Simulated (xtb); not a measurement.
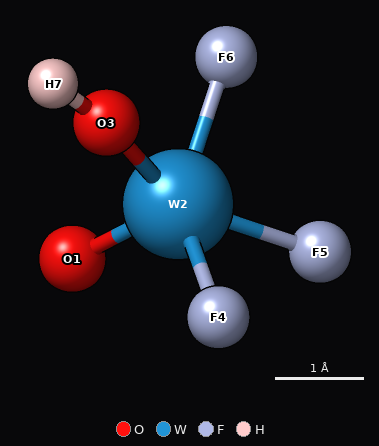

Fig. 1: The input geometry (ball-and-stick view, seen at a tilt; atoms are numbered from 1 in the order of the input). Sticks mark near contacts. Bond lengths as drawn: F–W 1.86 to 1.88 Å, H–O 0.97 Å and O–W 1.68 to 1.84 Å.

Run report: WHO$_{2}$F$_{3}$, geometry relaxation (part 1 of 3)

The run: geometry relaxation of WHO$_{2}$F$_{3}$. Method and program: GFN1-xTB (xtb 6.7.1 later snapshot).

The geometry comes from this level: GFN2-xTB.

Input (struc.xyz)
```
7
F3HO2W
O     -1.587270    -0.648000     0.810620
W     -0.375910     0.135810    -0.045420
O      1.215540    -0.696950     0.339450
F     -0.235240    -0.626780    -1.761690
F     -1.213590     1.498500    -0.994550
F      0.263340     1.585010     0.972230
H      1.933130    -1.247590     0.679370
```

File .CHRG
```
0
```

File .UHF
```
0
```

Hardware: 1 thread of Arm Neoverse V1, 24 GiB of memory available, shared host.

Launch command:
```bash
xtb struc.xyz --opt vtight --gfn1 > struc.out
```

The program's output
```
* xtb version 6.7.1
   ID    Z sym.   atoms
    1    8 O      1, 3
    2   74 W      2
    3    9 F      4-6
    4    1 H      7

           -------------------------------------------------
          |                Calculation Setup                |
           -------------------------------------------------

          program call               : xtb struc.xyz --opt vtight --gfn1
          coordinate file            : struc.xyz
          omp threads                :                     1

########################################################################
[WARNING] Please study the warnings concerning your input carefully
-1- prog_main_parseArguments: The use of '--gfn1' is discouraged, please use '--gfn 1' next time
########################################################################

           -------------------------------------------------
          |                 G F N 1 - x T B                 |
           -------------------------------------------------

      * Hamiltonian:
        H0-scaling (s, p, d)           1.850000    2.250000    2.000000
        zeta-weighting                 0.000000
      * Dispersion:
        s8                             2.400000
        a1                             0.630000
        a2                             5.000000
        s9                             0.000000
      * Repulsion:
        kExp                           1.500000
        rExp                           1.000000
      * Coulomb:
        alpha                          2.000000
        third order                    atomic
        anisotropic                    false
      * Halogen bond correction:
        rad-scale                      1.300000
        damping                        0.440000

          ...................................................
          :                      SETUP                      :
          :.................................................:
          :  # basis functions                  32          :
          :  # atomic orbitals                  31          :
          :  # shells                           15          :
          :  # electrons                        40          :
          :  # halogen bonds                     0          :
          :  max. iterations                   250          :
          :  Hamiltonian                  GFN1-xTB          :
          :  restarted?                      false          :
          :  GBSA solvation                  false          :
          :  PC potential                    false          :
          :  electronic temp.          300.0000000     K    :
          :  accuracy                    1.0000000          :
          :  -> integral cutoff          0.2500000E+02      :
          :  -> integral neglect         0.1000000E-07      :
          :  -> SCF convergence          0.1000000E-05 Eh   :
          :  -> wf. convergence          0.2000000E-04 e    :
          :  Broyden damping             0.4000000          :
          :  net charge                          0          :
          :  unpaired electrons                  0          :
          ...................................................

 iter      E             dE          RMSdq      gap      omega  full diag
   1    -27.9939584 -0.279940E+02  0.104E+01    7.72       0.0  T
   2    -28.0458089 -0.518505E-01  0.482E+00    6.12       1.0  T
   3    -28.0496428 -0.383395E-02  0.166E+00    6.15       1.0  T
   4    -28.0505962 -0.953406E-03  0.684E-01    5.90       1.0  T
   5    -28.0519337 -0.133741E-02  0.504E-02    6.10       1.0  T
   6    -28.0519594 -0.257714E-04  0.143E-02    6.08       2.6  T
   7    -28.0519613 -0.184757E-05  0.163E-03    6.09      23.2  T
   8    -28.0519613 -0.998899E-08  0.484E-04    6.09      78.1  T
   9    -28.0519613 -0.198179E-08  0.724E-05    6.09     522.3  T
  10    -28.0519613 -0.331113E-11  0.596E-06    6.09    6343.9  T

   *** convergence criteria satisfied after 10 iterations ***

         #    Occupation            Energy/Eh            Energy/eV
      -------------------------------------------------------------
         1        2.0000           -0.8107932             -22.0628
       ...           ...                  ...                  ...
        14        2.0000           -0.5081077             -13.8263
        15        2.0000           -0.5058708             -13.7654
        16        2.0000           -0.5048158             -13.7367
        17        2.0000           -0.4984642             -13.5639
        18        2.0000           -0.4982115             -13.5570
        19        2.0000           -0.4935666             -13.4306
        20        2.0000           -0.4934816             -13.4283 (HOMO)
        21                         -0.2698358              -7.3426 (LUMO)
        22                         -0.1959585              -5.3323
        23                         -0.1895439              -5.1578
        24                         -0.1340899              -3.6488
        25                         -0.1282852              -3.4908
       ...                                ...                  ...
        31                          0.7333128              19.9545
      -------------------------------------------------------------
                  HL-Gap            0.2236458 Eh            6.0857 eV
             Fermi-level           -0.3816587 Eh          -10.3855 eV

 SCC (total)                   0 d,  0 h,  0 min,  0.006 sec
 SCC setup                      ...        0 min,  0.000 sec (  1.196%)
 Dispersion                     ...        0 min,  0.000 sec (  0.527%)
 classical contributions        ...        0 min,  0.000 sec (  0.110%)
 integral evaluation            ...        0 min,  0.002 sec ( 27.200%)
 iterations                     ...        0 min,  0.002 sec ( 34.680%)
 molecular gradient             ...        0 min,  0.002 sec ( 34.513%)
 printout                       ...        0 min,  0.000 sec (  1.504%)

         :::::::::::::::::::::::::::::::::::::::::::::::::::::
         ::                     SUMMARY                     ::
         :::::::::::::::::::::::::::::::::::::::::::::::::::::
         :: total energy             -27.970426367476 Eh    ::
         :: gradient norm              0.095617648823 Eh/a0 ::
         :: HOMO-LUMO gap              6.085712293974 eV    ::
         ::.................................................::
         :: SCC energy               -28.051961281587 Eh    ::
         :: -> electrostatic           0.283453609881 Eh    ::
         :: repulsion energy           0.083392348981 Eh    ::
         :: dispersion energy         -0.001857434870 Eh    ::
         :: halogen bond corr.         0.000000000000 Eh    ::
         :: add. restraining           0.000000000000 Eh    ::
         :: total charge              -0.000000000000 e     ::
         :::::::::::::::::::::::::::::::::::::::::::::::::::::

      -----------------------------------------------------------
     |                   =====================                   |
     |                        A N C O P T                        |
     |                   =====================                   |
     |               Approximate Normal Coordinate               |
     |                Rational Function Optimizer                |
      -----------------------------------------------------------

          ...................................................
          :                      SETUP                      :
          :.................................................:
          :   optimization level         verytight          :
          :   max. optcycles                   200          :
          :   ANC micro-cycles                  20          :
          :   degrees of freedom                15          :
          :.................................................:
          :   RF solver                   davidson          :
          :   write xtbopt.log                true          :
          :   linear?                        false          :
          :   energy convergence         0.1000000E-06 Eh   :
          :   grad. convergence          0.2000000E-03 Eh/α :
          :   maximum RF displ.          1.0000000          :
          :   Hlow (freq-cutoff)         0.1000000E-01      :
          :   Hmax (freq-cutoff)         5.0000000          :
          :   S6 in model hess.         20.0000000          :
          ...................................................

generating ANC from exact Hessian ...
Using Lindh-Hessian (1995)
 Shifting diagonal of input Hessian by    6.8388920847462431E-003
 Lowest  eigenvalues of input Hessian
    0.000000    0.000000    0.000000    0.000000    0.000000    0.000000
    0.010000    0.024988    0.030539    0.032750    0.039720    0.054904
    0.066744    0.067533    0.193870    0.268026    0.337807    0.830186
 Highest eigenvalues
    0.268026    0.337807    0.830186    0.872572    1.363951    1.540206

........................................................................
.............................. CYCLE    1 ..............................
........................................................................

 iter      E             dE          RMSdq      gap      omega  full diag
   1    -28.0519613 -0.280520E+02  0.364E-07    6.09       0.0  T
   2    -28.0519613  0.106581E-13  0.103E-07    6.09  100000.0  T
   3    -28.0519613 -0.213163E-13  0.654E-08    6.09  100000.0  T
     SCC iter.                  ...        0 min,  0.001 sec
     gradient                   ...        0 min,  0.002 sec
 * total energy  :   -27.9704264 Eh     change       -0.7815970E-13 Eh
   gradient norm :     0.0956177 Eh/α   predicted     0.0000000E+00 (-100.00%)
   displ. norm   :     0.2282309 α      lambda       -0.1765002E-01
   maximum displ.:     0.1815744 α      in ANC's #11, #6, #9, ...

........................................................................
.............................. CYCLE    2 ..............................
........................................................................

 iter      E             dE          RMSdq      gap      omega  full diag
   1    -28.0772842 -0.280773E+02  0.893E-02    6.67       0.0  T
   2    -28.0772969 -0.126275E-04  0.481E-02    6.64       1.0  T
   3    -28.0772982 -0.137690E-05  0.267E-02    6.65       1.4  T
   4    -28.0772987 -0.424201E-06  0.752E-03    6.64       5.0  T
   5    -28.0772988 -0.158745E-06  0.105E-03    6.65      36.1  T
   6    -28.0772988 -0.131115E-08  0.511E-05    6.65     740.4  T
   7    -28.0772988 -0.152376E-10  0.482E-06    6.65    7839.1  T
     SCC iter.                  ...        0 min,  0.001 sec
     gradient                   ...        0 min,  0.002 sec
 * total energy  :   -27.9835882 Eh     change       -0.1316185E-01 Eh
   gradient norm :     0.0459441 Eh/α   predicted    -0.9284701E-02 ( -29.46%)
   displ. norm   :     0.2073183 α      lambda       -0.8272242E-02
   maximum displ.:     0.1846924 α      in ANC's #11, #9, #6, ...

........................................................................
.............................. CYCLE    3 ..............................
........................................................................

 iter      E             dE          RMSdq      gap      omega  full diag
   1    -28.0979949 -0.280980E+02  0.132E-01    7.25       0.0  T
   2    -28.0980718 -0.769171E-04  0.483E-02    7.18       1.0  T
   3    -28.0980805 -0.864467E-05  0.275E-02    7.20       1.4  T
   4    -28.0980809 -0.430554E-06  0.938E-03    7.20       4.0  T
   5    -28.0980810 -0.128296E-06  0.212E-03    7.20      17.8  T
   6    -28.0980810 -0.666890E-08  0.160E-04    7.20     236.5  T
   7    -28.0980810 -0.906226E-10  0.116E-05    7.20    3248.3  T
     SCC iter.                  ...        0 min,  0.001 sec
     gradient                   ...        0 min,  0.002 sec
 * total energy  :   -27.9868422 Eh     change       -0.3253949E-02 Eh
   gradient norm :     0.0147551 Eh/α   predicted    -0.4313897E-02 (  32.57%)
   displ. norm   :     0.0827709 α      lambda       -0.8262225E-03
   maximum displ.:     0.0550808 α      in ANC's #3, #8, #11, ...

........................................................................
.............................. CYCLE    4 ..............................
........................................................................
```

The xtb run behind this (7 atoms in its input) took 0.08 s (wall time) on one thread of Arm Neoverse V1. The machine was shared, so the time is rough.
